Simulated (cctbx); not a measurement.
# Bonding in the diffraction of CaBr₂

CaBr₂, tetragonal, space group P4₂/mnm (No. 136), with a = 6.855 Å and c = 4.410 Å. Static structure factors of the conventional cell, from a density by PBE in GPAW (a 450 eV cutoff and 3 × 3 × 4 k-points), are set against those of free spherical atoms at the same places. The cell and the atoms were relaxed with PBE first. The right panel gives the relative changes of the structure factors for X-rays and for electrons, without the weakest reflections.

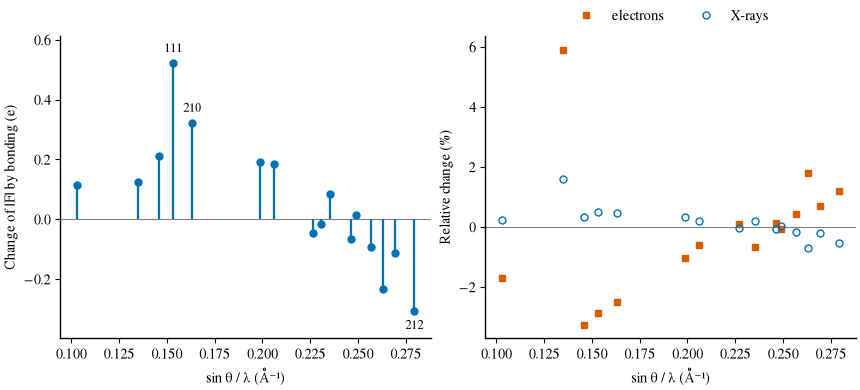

Among the reflections shown the largest change is on 111: |F| goes from 106.95 to 107.47 e, a change of +0.5 %. Electrons feel the nuclei and the electrons together, and at low angles the two nearly cancel, so the same change of density weighs more: for electrons the structure factor of 101 changes by 5.9 %, for X-rays by 1.6 %.

| reflection | d (Å) | free atoms (e) | crystal (e) | change (e) |
| --- | --- | --- | --- | --- |
| 110 | 4.847 | 48.41 | 48.52 | 0.113 |
| 101 | 3.709 | 7.95 | 8.07 | 0.126 |
| 200 | 3.428 | 63.49 | 63.70 | 0.211 |
| 111 | 3.262 | 106.95 | 107.47 | 0.521 |
| 210 | 3.066 | 68.92 | 69.24 | 0.321 |
| 211 | 2.517 | 57.31 | 57.50 | 0.190 |
| 220 | 2.424 | 96.12 | 96.31 | 0.186 |
| 002 | 2.205 | 133.58 | 133.53 | −0.046 |

The run says nothing on whether this crystal structure is the stable one.

Values given without a source come from calculations.

Wall times in the study that this comes from, which may hold more runs than are used here (CaBr2), on shared hosts:

| program | run | level | atoms | k-mesh | cutoff | hardware | wall time |
| --- | --- | --- | --- | --- | --- | --- | --- |
| GPAW | SCF and density | PBE | 6 | 4×3×3 | 450 eV | 4 MPI ranks of Arm Neoverse V1 | 12 s |
| cctbx | structure factors | – | – | – | – | 1 thread of Arm Neoverse V1 | 0.84 s |

Each time is that of one step. Some steps read the files of earlier runs, which need not all be listed here.
